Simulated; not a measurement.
BF3H5NSi

The calculation's input:

```
crystal:
  periodic: [false, false, false]
  atoms:
    - {symbol: F, position_ang: [-1.587373, -1.500868, 0.055003]}
    - {symbol: B, position_ang: [-0.221757, -1.445079, -0.019553]}
    - {symbol: F, position_ang: [0.392666, -1.381104, 1.212221]}
    - {symbol: F, position_ang: [0.333096, -2.365582, -0.863177]}
    - {symbol: N, position_ang: [0.099678, 0.046373, -0.711436]}
    - {symbol: Si, position_ang: [0.159359, 1.356711, 0.535825]}
    - {symbol: H, position_ang: [-0.619106, 0.208456, -1.412318]}
    - {symbol: H, position_ang: [0.982064, -0.036738, -1.210853]}
    - {symbol: H, position_ang: [1.466582, 1.249273, 1.208755]}
    - {symbol: H, position_ang: [0.059517, 2.642234, -0.199499]}
    - {symbol: H, position_ang: [-0.999326, 1.169222, 1.425433]}
basis:
  gaussian: {orbitals: def2-TZVPP}
hamiltonian: {xc: pbe0, dispersion: d4}
output: {orbitals: {seedname: orbitals}}
```

Run with:

```sh
dft run in.yaml --threads 4 --pin off --events-out ev --progress --plain --max-ram 10444MiB
```

Geometry: PBE0-D4/def2-TZVP.

These are results of RKS PBE0-D4/def2-TZVPP, not measurements.

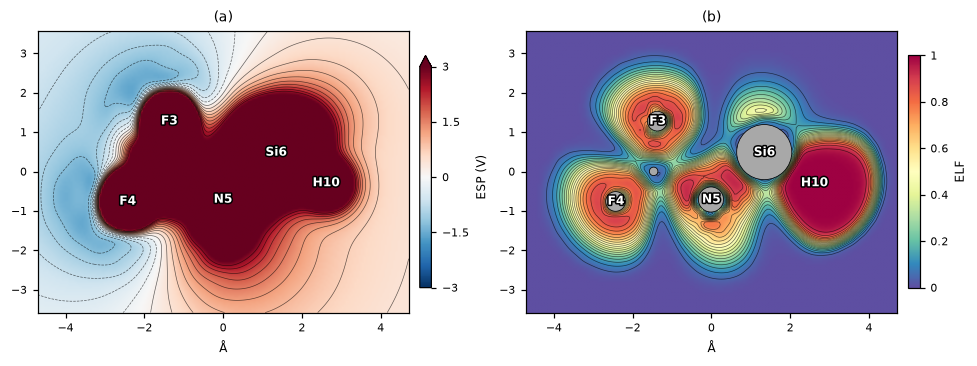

Figure 1. (a) molecular electrostatic potential; (b) electron localisation function on the plane of atoms N5, Si6 and H10. Grey discs cover the atomic cores in the ELF map.

Question: Interpret the plot.

Answer:
- The plane passes through F, N, Si and H nuclei.
- Si–N (1.81 Å): the ELF peaks at about 0.95 between the atoms, as expected for a shared but strongly polarised pair.
- Si–H (1.48 Å): the ELF climbs to about 1 towards the hydrogen, as it does in any bond to H.
- The ELF also peaks beside F4 and F3, away from the bonds: lone-pair regions.
- In this plane, outside the dense part of the molecule, the potential is most negative (−1.6 V) near F3.

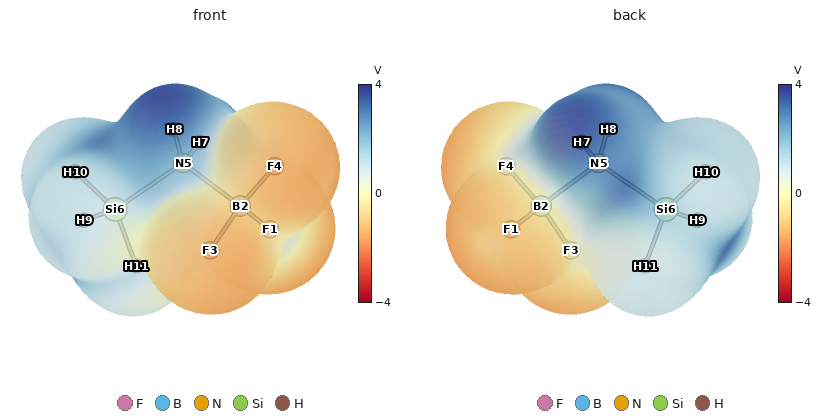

Figure 2. The electrostatic potential painted on the density surface at 0.004 e/bohr³, seen from the front and from behind; the colour scale runs from red (negative) to blue (positive).

Question: Where is the surface potential most negative and most positive?

Answer: The most negative region (about −1.6 V) lies over F1 and F4, the most positive (about +3.8 V) over H7 and H8.

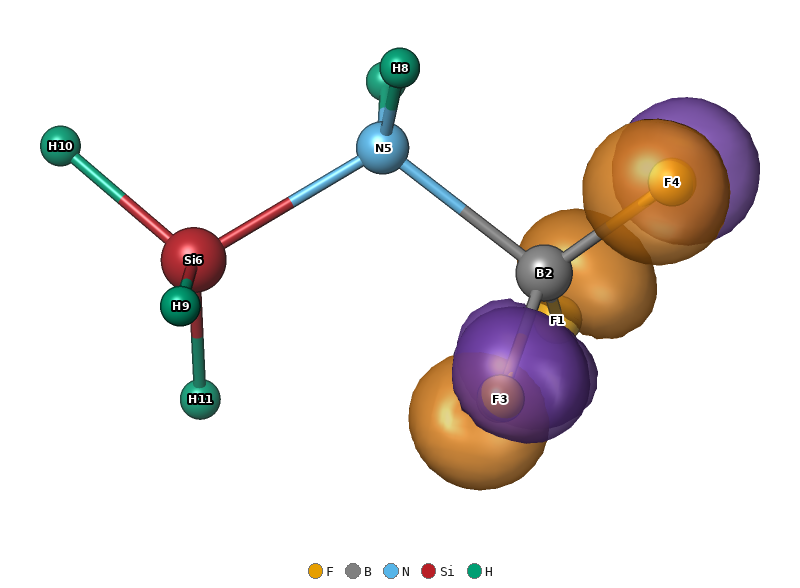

Figure 3. The HOMO−1 at ±0.2 Å⁻³ᐟ² (orange and purple are the two phases), seen across its widest extent.

Question: Describe this orbital and give its energy.

Answer: It lies mainly on F1 (about 35 %), F4 (about 35 %) and F3 (about 30 %); largely a combination of lone pairs on F1, F4 and F3. Its energy is −10.28 eV.

Run time: a run of the PBE0-D4/def2-TZVPP single point behind this (11 atoms in its input) took 4 s (wall time) on 4 threads of Arm Neoverse V1. The host was shared with other jobs. The program was a development build.
